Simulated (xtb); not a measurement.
## CH₃F₃Ti: geometry relaxation (part 1 of 2)

- system: CH₃F₃Ti, SMILES [CH3][Ti]([F])([F])[F]
- method: GFN0-xTB (xtb 6.7.1)

The geometry comes from this level: GFN2-xTB.

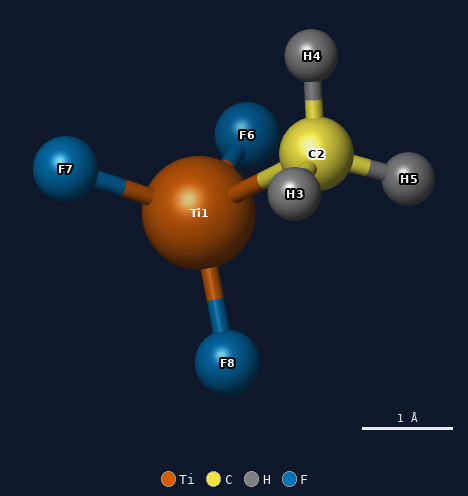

**Figure 1.** The starting structure (ball-and-stick view, seen at a tilt; atoms are numbered from 1 in the order of the input). Sticks mark near contacts.

Input (geo.gen)
```
8 C
 Ti C H F
   1  1     -0.00238000      0.00273000     -1.04650000
   2  2      0.00211000     -0.00275000      1.00730000
   3  3     -1.02780000      0.04886000      1.38605000
   4  3      0.56390000      0.86247000      1.38512000
   5  3      0.47266000     -0.92279000      1.38015000
   6  4      1.66997000     -0.01509000     -1.37338000
   7  4     -0.82247000      1.46188000     -1.36551000
   8  4     -0.85597000     -1.43532000     -1.37323000
```

File .CHRG
```
0
```

File .UHF
```
0
```

File xtb.inp
```
$symmetry
   desy=0.05
$thermo
   imagthr=-100
$end
```

Hardware: 1 thread of Arm Neoverse V1, 24 GiB of memory available, shared host.

Command:
```bash
xtb geo.gen --bhess tight --gfn 0 -I xtb.inp --parallel 1 > geo.out
```

Output
```
* xtb version 6.7.1
   ID    Z sym.   atoms
    1   22 Ti     1
    2    6 C      2
    3    1 H      3-5
    4    9 F      6-8

           -------------------------------------------------
          |                Calculation Setup                |
           -------------------------------------------------

          program call               : xtb geo.gen --bhess tight --gfn 0 -I xtb.inp --parallel 1
          coordinate file            : geo.gen
          omp threads                :                     1

           -------------------------------------------------
          |                 G F N 0 - x T B                 |
           -------------------------------------------------

      * Hamiltonian:
        H0-scaling (s, p, d)           2.000000    2.486800    2.270000
        zeta-weighting                 1.000000
      * Dispersion:
        s8                             2.850000
        a1                             0.800000
        a2                             4.600000
        s9                             0.000000
      * Repulsion:
        kExp                           1.500000
        rExp                           1.000000
      * Coulomb:
        alpha                          0.000000
        third order                    atomic
        anisotropic                    false
      * Polar bond correction:
        rad-shift                      0.053700
        strength                      -0.012900
        en-exp                         3.484700
        en-scale                       0.509700

          ...................................................
          :                      SETUP                      :
          :.................................................:
          :  # basis functions                  32          :
          :  # atomic orbitals                  31          :
          :  # shells                           17          :
          :  # electrons                        32          :
          :  electronic temp.          300.0000000     K    :
          :  accuracy                    1.0000000          :
          :  -> integral cutoff          0.2500000E+02      :
          :  -> integral neglect         0.1000000E-07      :
          ...................................................
  Checking positiv definite overlap ...  done.

         #    Occupation            Energy/Eh            Energy/eV
      -------------------------------------------------------------
         1        2.0000           -0.8656307             -23.5550
       ...           ...                  ...                  ...
        10        2.0000           -0.4421710             -12.0321
        11        2.0000           -0.4421696             -12.0320
        12        2.0000           -0.4420093             -12.0277
        13        2.0000           -0.4407022             -11.9921
        14        2.0000           -0.4407019             -11.9921
        15        2.0000           -0.4402248             -11.9791
        16        2.0000           -0.4178848             -11.3712 (HOMO)
        17                         -0.2786781              -7.5832 (LUMO)
        18                         -0.2786675              -7.5829
        19                         -0.2117116              -5.7610
        20                         -0.2045737              -5.5667
        21                         -0.2045145              -5.5651
       ...                                ...                  ...
        31                          0.9186001              24.9964
      -------------------------------------------------------------
                  HL-Gap            0.1392066 Eh            3.7880 eV
             Fermi-level            0.0000000 Eh            0.0000 eV

 EHT (total)                   0 d,  0 h,  0 min,  0.001 sec
 EHT setup                      ...        0 min,  0.000 sec (  2.168%)
 Coordination number            ...        0 min,  0.000 sec (  0.828%)
 EEQ model density              ...        0 min,  0.000 sec (  1.395%)
 D4 Dispersion                  ...        0 min,  0.000 sec (  4.489%)
 Integral evaluation            ...        0 min,  0.000 sec ( 25.457%)
 Cholesky factorization         ...        0 min,  0.000 sec (  1.359%)
 Zeroth order Hamiltonian       ...        0 min,  0.000 sec ( 14.440%)
 Gradient calculation           ...        0 min,  0.001 sec ( 45.477%)

         :::::::::::::::::::::::::::::::::::::::::::::::::::::
         ::                     SUMMARY                     ::
         :::::::::::::::::::::::::::::::::::::::::::::::::::::
         :: total energy             -17.310864597295 Eh    ::
         :: gradient norm              0.051507373376 Eh/a0 ::
         :: HOMO-LUMO gap              3.788005691004 eV    ::
         ::.................................................::
         :: H0 energy                -17.098778837411 Eh    ::
         :: repulsion energy           0.110643713339 Eh    ::
         :: electrostat energy        -0.321088136715 Eh    ::
         :: -> Gsolv                   0.000000000000 Eh    ::
         ::    -> Gsasa                0.000000000000 Eh    ::
         ::    -> Gshift               0.000000000000 Eh    ::
         :: dispersion energy         -0.001641336508 Eh    ::
         :: short-range corr.         -0.000000000000 Eh    ::
         :: add. restraining           0.000000000000 Eh    ::
         :: total charge               0.000000000000 e     ::
         :::::::::::::::::::::::::::::::::::::::::::::::::::::

metadynamics with 1 initial structures loaded
           -------------------------------------------------
          |           Optimal kpush determination           |
           -------------------------------------------------
      -----------------------------------------------------------
     |                   =====================                   |
     |                        A N C O P T                        |
     |                   =====================                   |
     |               Approximate Normal Coordinate               |
     |                Rational Function Optimizer                |
      -----------------------------------------------------------
target rmsd / Å         0.100000
unbiased initial rmsd   0.061582

iter. min.        max.        rmsd       kpush
final kpush: -0.000000
           -------------------------------------------------
          |            Biased Numerical Hessian             |
           -------------------------------------------------
kpush                :  -0.00000
alpha                :   1.00000
step length          :   0.00500
SCC accuracy         :   0.30000
Hessian scale factor :   1.00000
frozen atoms in %    :   0.00000    0
RMS gradient         :   0.00007
estimated CPU  time      0.00 min

writing file <hessian>, containing the non-mass-weighted Hessian matrix in atomic units (Eₕ/Bohr²).

writing file <hessian_sph>.

 projected vibrational frequencies (cm⁻¹)
eigval :       -0.00    -0.00    -0.00     0.00     0.00     0.00
eigval :       84.82    85.10    85.12   100.97   100.99   102.56
eigval :      344.42   382.33   382.34   461.93   554.02   554.04
eigval :     1191.83  1462.82  1462.84  3004.29  3082.54  3082.56
           -------------------------------------------------
          |                Property Printout                |
           -------------------------------------------------

    * Orbital Energies and Occupations

         #    Occupation            Energy/Eh            Energy/eV
      -------------------------------------------------------------
         1        2.0000           -0.8640551             -23.5121
       ...           ...                  ...                  ...
         4        2.0000           -0.6220945             -16.9281
         5        2.0000           -0.5252395             -14.2925
         6        2.0000           -0.5252394             -14.2925
         7        2.0000           -0.4431655             -12.0591
         8        2.0000           -0.4431506             -12.0587
         9        2.0000           -0.4431500             -12.0587
        10        2.0000           -0.4419341             -12.0256
        11        2.0000           -0.4419338             -12.0256
        12        2.0000           -0.4418496             -12.0233
        13        2.0000           -0.4408493             -11.9961
        14        2.0000           -0.4408493             -11.9961
        15        2.0000           -0.4404519             -11.9853
        16        2.0000           -0.4189126             -11.3992 (HOMO)
        17                         -0.2874112              -7.8209 (LUMO)
        18                         -0.2874069              -7.8207
        19                         -0.2233914              -6.0788
        20                         -0.2233739              -6.0783
        21                         -0.2233470              -6.0776
        22                         -0.1503735              -4.0919
        23                         -0.0854011              -2.3239
        24                         -0.0853984              -2.3238
        25                          0.2369668               6.4482
        26                          0.2369683               6.4482
        27                          0.2694909               7.3332
       ...                                ...                  ...
        31                          0.8372616              22.7830
      -------------------------------------------------------------
                  HL-Gap            0.1315014 Eh            3.5783 eV
             Fermi-level            0.0000000 Eh            0.0000 eV

     #   Z          covCN         q      C6AA      α(0)
     1  22          2.814     1.211   198.971    31.150
     2   6          3.596    -0.821    49.791    10.315
     3   1          0.925     0.216     1.019     1.578
     4   1          0.925     0.217     1.019     1.578
     5   1          0.925     0.216     1.019     1.578
     6   9          0.664    -0.347    12.934     4.145
     7   9          0.664    -0.347    12.934     4.145
     8   9          0.664    -0.347    12.934     4.145

 Mol. C6AA /au·bohr⁶  :       1151.128541
 Mol. C8AA /au·bohr⁸  :      57646.551980
 Mol. α(0) /au        :         58.635369

Wiberg/Mayer (AO) data.
largest (>0.10) Wiberg bond orders for each atom

 ---------------------------------------------------------------------------
     #   Z sym  total        # sym  WBO       # sym  WBO       # sym  WBO
 ---------------------------------------------------------------------------
     1  22      3.044 --     7      0.752     6      0.752     8      0.752
                             2      0.709
     2   6      3.614 --     4      0.965     3      0.965     5      0.965
                             1      0.709
     3   1      0.982 --     2      0.965
     4   1      0.982 --     2      0.965
     5   1      0.982 --     2      0.965
     6   9      0.761 --     1      0.752
     7   9      0.761 --     1      0.752
     8   9      0.761 --     1      0.752
 ---------------------------------------------------------------------------

Topologies differ in total number of bonds
Writing topology from bond orders to xtbtopo.mol

 dipole moment from electron density (au)
     X       Y       Z
  -0.0017   0.0020  -0.9067  total (Debye):    2.305

           -------------------------------------------------
          |                Geometry Summary                 |
           -------------------------------------------------
```

Cost: the xtb run behind this (8 atoms in its input) needed 0.09 s of wall time on one thread of Arm Neoverse V1. The machine was shared with other jobs.
